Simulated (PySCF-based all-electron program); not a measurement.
```xyz
7
charge 0, multiplicity 1
Os    0.0000    0.0000    0.0000
C     0.0000    0.0000    1.4480
H     0.9336    0.0000    2.0201
H    -0.9336    0.0000    2.0201
O     1.6169    0.0000   -0.5410
O    -0.8084    1.4003   -0.5410
O    -0.8084   -1.4003   -0.5410
```

Geometry: a fixed input geometry, not necessarily a minimum.

What structure does this define?

The molecule is CH₂O₃Os.

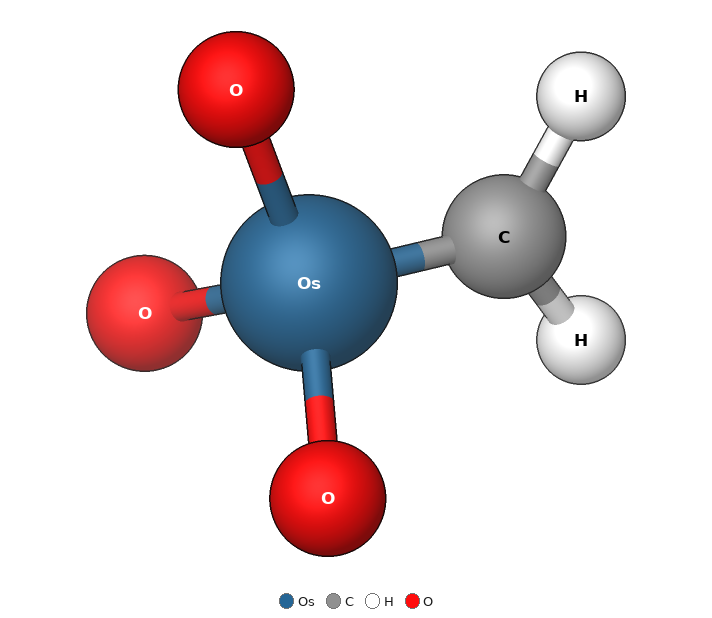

Simulated data, not a measurement (program: PySCF-based all-electron program).
